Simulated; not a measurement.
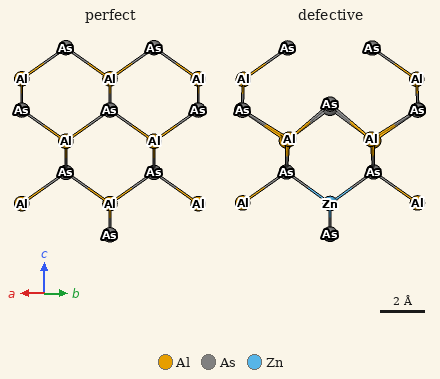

Left: perfect AlAs. Right: the same region with a pair of point defects, after relaxing the atoms in a supercell of 64 sites. A ball-and-stick model of the atoms within 6.0 Å of one point, in a slice 5.0 Å thick across the line of sight, seen along [110].

These are results of DFT, PBEsol, PAW, plane waves, not measurements. Settings: plane-wave cutoff 420 eV; k-point mesh 1 × 1 × 1; mesh shifted by (0.25, 0.25, 0.25); collinear spin. Fermi-Dirac smearing of 0.01 eV. A uniform background neutralises the charged cell. The axes drawn are those of the host's conventional cell.

Which defect is it?

Answer. An aluminium atom is replaced by zinc and an aluminium atom is taken out (a vacancy), the two sites 5.7 Å apart.

The charge state of the cell is −1.

What does the relaxation do around it?

Answer. In the host the Al atom has 4 As at 2.46 Å; the Zn atom ends with 4 As at 2.43 to 2.45 Å. Around the empty Al site the host had 4 As at 2.46 Å; after relaxation the nearest atoms are 4 As at 2.01 to 2.38 Å. Of the host's atoms, an arsenic atom moves furthest from its site, by 0.45 Å. The cell's net moment is 1.00 μB.

Limits of the set-up: the cell is charged, on a uniform background, and energies carry no finite-size correction.

Cost: the PBEsol relaxation behind this (63 atoms in its input) took 7.8 s (wall time) on one NVIDIA GB200 GPU, with 8 threads of Arm Neoverse V2. Command: `dft run in.yaml --threads 8 --pin off --max-ram 118750MiB --runs-dir r --events-out ev --progress --plain --backend cuda --devices 0, --max-vram 170GiB`. The machine was shared, and the program was a development build.
